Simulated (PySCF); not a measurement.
# C$_{12}$H$_{12}$Ge: excited-state calculation

The run: excited-state calculation of C$_{12}$H$_{12}$Ge, SMILES c1cc[c]([GeH2][c]2ccccc2)cc1. Method and program: TDDFT wB97X-D/def2-SVPD, vertical, gas phase, core orbitals frozen in the response (PySCF 2.14.0).

The geometry comes from this level: PBE0-D3(BJ)/def2-SVP.

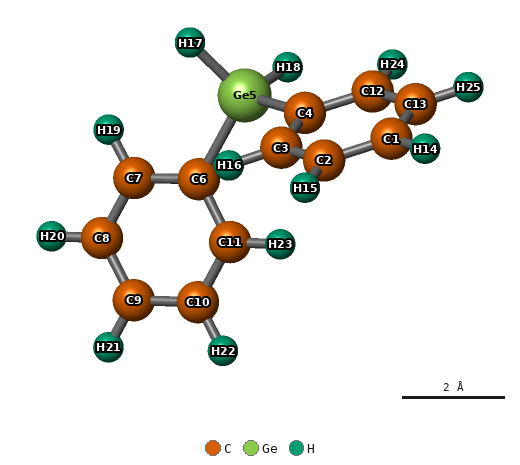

Figure 1. The structure (ball-and-stick view, seen at a tilt; atoms are numbered from 1 in the order of the input). Sticks mark near contacts. Bond lengths as drawn: C–C 1.39 to 1.40 Å, C–Ge 1.95 Å, C–H 1.09 Å and Ge–H 1.54 Å.

## Summary

| quantity | value |
| --- | --- |
| outcome | converged |
| total energy | −2540.820800 hartree |
| HOMO | −8.96 eV |
| LUMO | 1.03 eV |
| dipole moment | 0.81 D |
| mean polarisability | 166.48 a.u. |
| lowest singlet excitation | 5.38 eV |
| hardware | 2 CPU threads, shared host |
| wall time | 1.8 min (CPU time 4.1 min) |
| peak memory | 3.1 GiB |

## Notes

Spin–orbit coupling is left out, which matters for the heavy atoms.

## Input file
```
{"job": {"kind": "uv", "xc": "wB97X-D", "basis": "def2-SVPD", "ip": false}, "charge": 0, "multiplicity": 1}
C     -4.222224     0.840113     0.214619
C     -3.114702     1.172586     0.994797
C     -1.968613     0.380763     0.950853
C     -1.909874    -0.754596     0.129866
Ge    -0.301413    -1.850703     0.076156
C      1.253576    -0.707801    -0.196581
C      2.513383    -1.074926     0.294662
C      3.625803    -0.259993     0.088526
C      3.491107     0.938725    -0.610888
C      2.242724     1.319419    -1.101135
C      1.132474     0.501627    -0.894218
C     -3.028546    -1.073419    -0.650434
C     -4.177707    -0.283540    -0.608798
H     -5.121346     1.460434     0.247083
H     -3.143565     2.054530     1.639635
H     -1.104205     0.658466     1.561633
H     -0.102622    -2.623618     1.396954
H     -0.457935    -2.872575    -1.069505
H      2.632304    -2.008764     0.852455
H      4.601403    -0.559812     0.479410
H      4.361274     1.580223    -0.770816
H      2.131968     2.260174    -1.646342
H      0.156329     0.815077    -1.276222
H     -3.005378    -1.950230    -1.304140
H     -5.041580    -0.546042    -1.224561
```

The first line tells a small driver script what to run in PySCF; the rest is the geometry in Å.

Launched with:
```bash
OMP_NUM_THREADS=2 python <driver script> task.json out
```

## Log
```
coarse grid: 99240 points
cycle   1  E = -2540.7701210432  dE =  1.862e+00  |g| = 4.764e-01  |ddm| = 1.918e+01
cycle   2  E = -2540.7982410290  dE = -2.812e-02  |g| = 4.082e-01  |ddm| = 5.119e+00
cycle   3  E = -2540.8209656034  dE = -2.272e-02  |g| = 4.458e-02  |ddm| = 3.029e+00
cycle   4  E = -2540.8213640654  dE = -3.985e-04  |g| = 1.656e-02  |ddm| = 4.099e-01
cycle   5  E = -2540.8214322053  dE = -6.814e-05  |g| = 3.322e-03  |ddm| = 9.909e-02
cycle   6  E = -2540.8214350124  dE = -2.807e-06  |g| = 1.955e-03  |ddm| = 2.907e-02
final grid: 212000 points
cycle   7  E = -2540.8207979390  dE = -4.411e-06  |g| = 2.563e-03  |ddm| = 9.030e-02
cycle   8  E = -2540.8207972063  dE =  7.328e-07  |g| = 3.071e-03  |ddm| = 2.264e-02
cycle   9  E = -2540.8207997447  dE = -2.538e-06  |g| = 2.100e-04  |ddm| = 1.212e-02
cycle  10  E = -2540.8207997561  dE = -1.145e-08  |g| = 7.835e-05  |ddm| = 1.747e-03
cycle  11  E = -2540.8207997583  dE = -2.136e-09  |g| = 1.229e-05  |ddm| = 6.923e-04
cycle  12  E = -2540.8207997583  dE = -5.457e-11  |g| = 7.059e-06  |ddm| = 1.233e-04
```

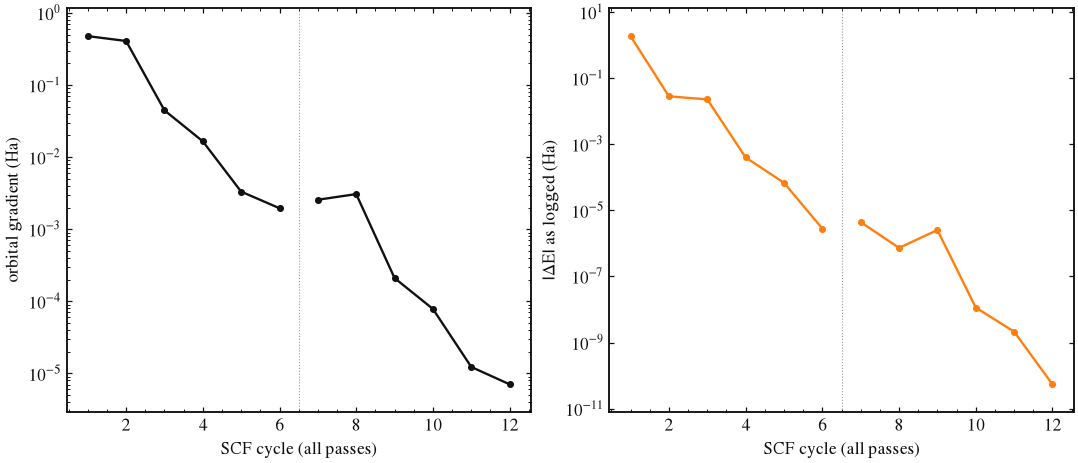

Figure 2. Convergence of the self-consistent field: orbital gradient and size of the energy change against the SCF cycle. The dotted line marks the change from a coarse to the final integration grid. The first 6 cycles use a coarse grid, the final grid takes over at cycle 7, and the field converges after 12 cycles in all.

```
converged SCF energy = -2540.8207997583

Static polarisability (au): isotropic 166.481, principal 122.826 160.409 216.209

Singlet excitations
state   eV       nm        f      main configurations
  1   5.3845    230.3   0.00156   H-1->L+1 0.25, H->L+2 0.21, H-2->L+3 0.11
  2   5.3971    229.7   0.00088   H-3->L+2 0.21, H-2->L 0.21, H->L+3 0.18
  3   6.0051    206.5   0.08776   H->L+1 0.26, H->L 0.13, H-1->L+2 0.10
  4   6.0677    204.3   0.01719   H->L 0.20, H-2->L+2 0.17, H->L+1 0.17
  5   6.6426    186.7   0.07781   H-4->L+1 0.21, H->L+1 0.14, H-4->L 0.09
  6   6.6958    185.2   0.01178   H-4->L 0.33, H-4->L+1 0.15, H->L 0.11
  7   6.7632    183.3   1.35664   H->L+2 0.15, H-2->L 0.14, H-1->L+1 0.12
  8   6.8014    182.3   0.14891   H->L+2 0.15, H-4->L+2 0.15, H-5->L 0.13
  9   6.9274    179.0   0.03449   H-4->L+2 0.19, H-4->L 0.15, H-5->L+3 0.12
 10   6.9567    178.2   0.38756   H-2->L+2 0.27, H-1->L 0.12, H->L+3 0.10

Triplet excitations (Tamm-Dancoff, eV): 4.1476 4.1497 4.7776 4.7840
```

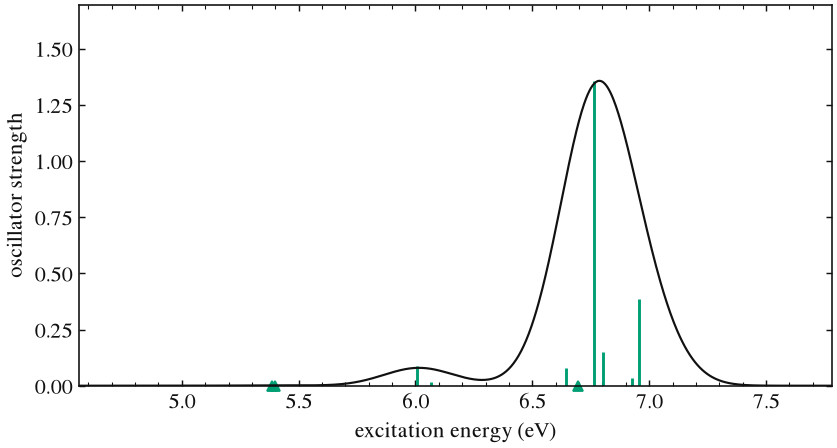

Figure 3. Computed excitations as sticks (degenerate states added up, dark ones marked on the axis), with a Gaussian envelope of 0.35 eV full width at half maximum, scaled to the tallest. Of the 10 states the lowest lies at 5.38 eV (f = 0.002); the strongest line is at 6.76 eV, or 183 nm (f = 1.357).

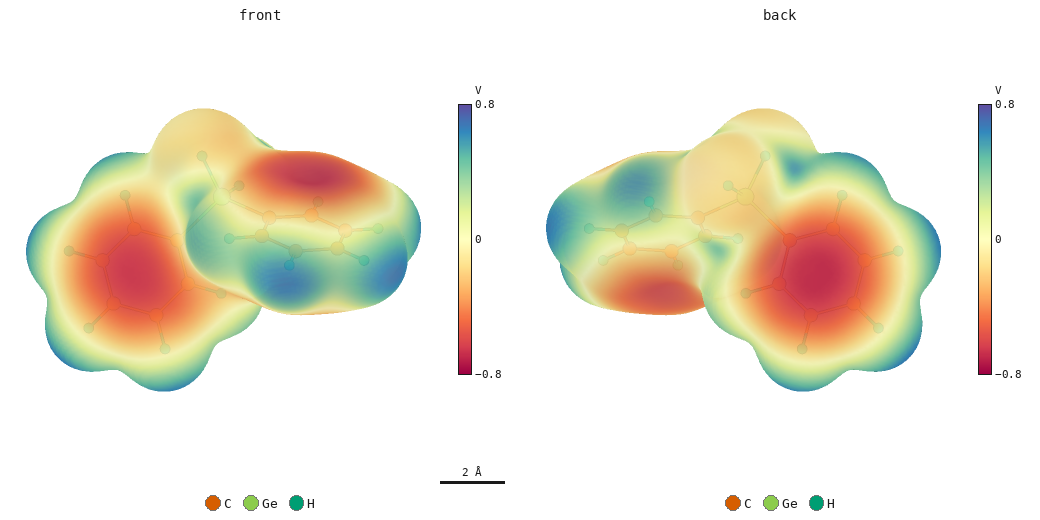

Figure 4. The molecular electrostatic potential painted on the density surface at 0.001 e/bohr³, seen at a tilt and from behind; red is negative and blue positive. Its dipole moment is 0.81 D.

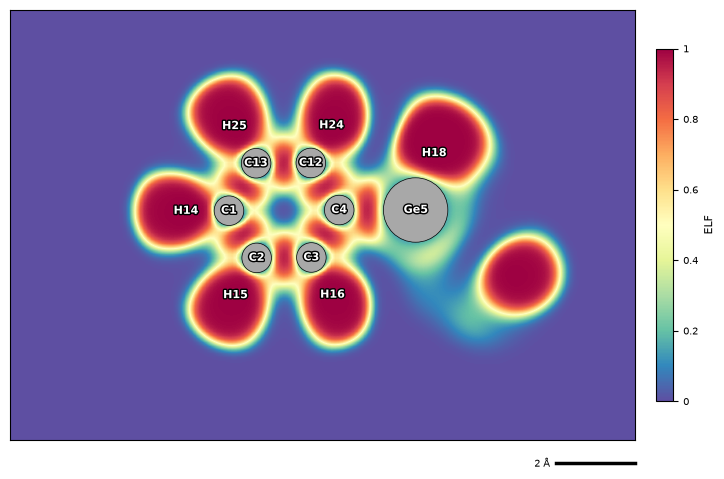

Figure 5. ELF on the plane of atoms C2, C3 and H16. Grey discs, where drawn, cover atomic cores. Atoms in the plane: C, Ge and H. C–C (1.39 Å): the ELF peaks at about 0.95 between the atoms (a covalent bond). C–Ge (1.95 Å): the ELF peaks at about 0.95 in the valence shell of C, 0.7 Å from its nucleus, and is about 0.70 at the midpoint. Ge–H (1.54 Å): the ELF climbs to about 1 towards the hydrogen.

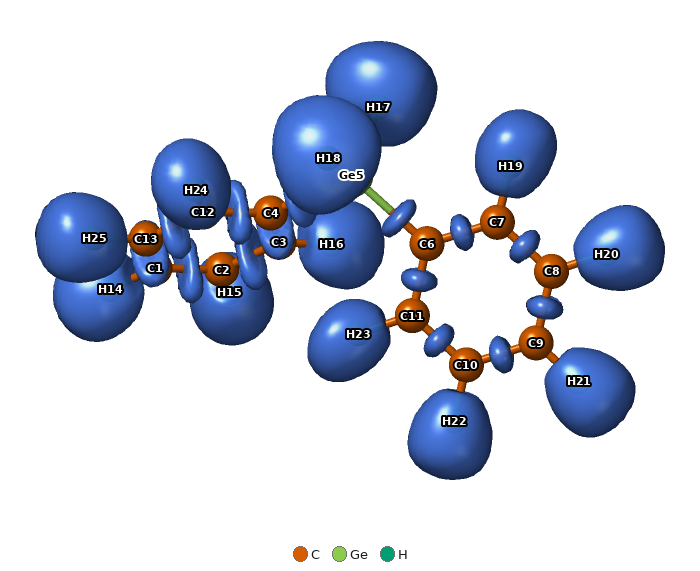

Figure 6. Isosurface of the ELF at 0.85 (blue), seen at an oblique angle. Core shells and regions of very low density are left out. The ELF exceeds this value in twelve regions between bonded C–C atoms (shared pairs), twelve regions around hydrogen nuclei and two lobes of the valence shell of C pointing towards Ge. Values along some short contacts: C–Ge (1.95 Å): the ELF peaks at about 0.95 in the valence shell of C, 0.7 Å from its nucleus, and is about 0.70 at the midpoint.

Hardware: 2 threads of AMD EPYC 9R45. The machine was shared with other jobs.
